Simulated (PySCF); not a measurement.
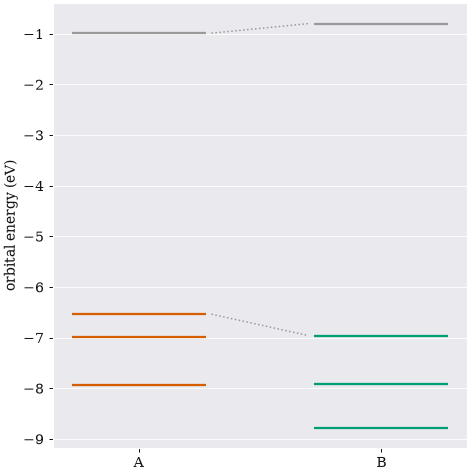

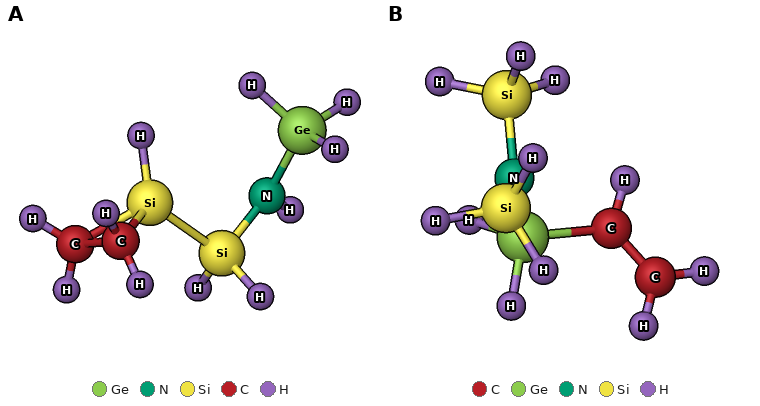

Related molecules: A is C₂H₁₁GeNSi₂, SMILES [GeH3][NH][SiH2][SiH]1CC1, singlet; B is C₂H₁₁GeNSi₂, SMILES C=[CH][GeH2][N]([SiH3])[SiH3], singlet. Frontier orbital energies, B3LYP/def2-SVPD, PySCF, at a GFN2-xTB geometry (no frequency check); drawn are at most three filled levels and, in grey, the LUMO with any level within 0.03 eV of it; dotted lines join the HOMOs and the LUMOs.

Q: What does the change do to the frontier levels?

A: From A to B the HOMO falls by 0.42 eV and the LUMO rises by 0.19 eV, so the separation goes from 5.55 to 6.16 eV.

Limits of at least one run: one conformer of a flexible molecule; the tight-binding geometry is rougher than a DFT one and adds to the error.

Cost: of two timed runs behind this (TDDFT B3LYP/def2-SVPD; inputs of 17 atoms), the shorter took 35 s of wall time and the longer 45 s, on one thread of AMD EPYC 7R43. The hosts were shared with other jobs, which can slow a run.
